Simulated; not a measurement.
# Pair distribution of SiO₂ glass

A SiO₂ glass at 2.20 g/cm³. 96 atoms were held at 5000 K as a melt, then quenched to 300 K at 50 K/ps, with the pair potential of Pedone and co-workers (2006), and the energy was minimised. The density is an input, not a result. g(r) compares the number of pairs at each distance with that of a uniform spread of atoms; distances are smeared by 0.07 Å.

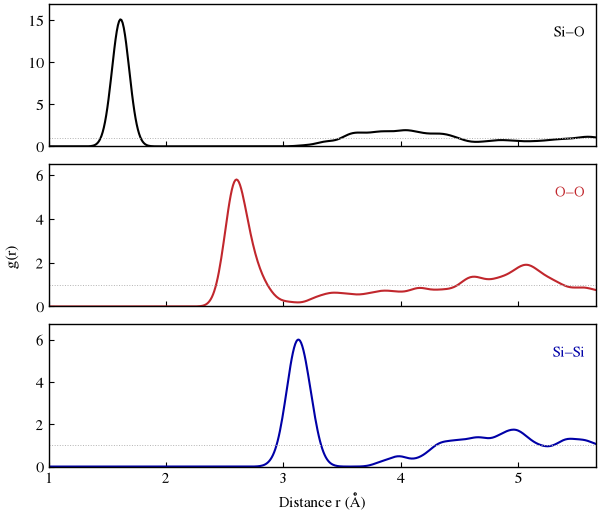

The Si–O bonds average 1.62 Å, with a spread of 0.02 Å, and no Si–O pair lies between 1.69 and 3.16 Å, so neighbours can be counted without a choice of cutoff: every Si atom has four. The first O–O peak is at 2.60 Å, 1.61 times the bond length; in a regular tetrahedron the edge is 1.63 times the distance from the centre to a corner. Beyond 5.7 Å, half the width of the box, the cell's own copies would show.

Values given without a source come from calculations.

Cost of the run (SCF, PBE, SiO2, 96 atoms, k-mesh 1×1×1, cutoff 420 eV): 13 s of wall time on 4 threads of Arm Neoverse V2, shared host.
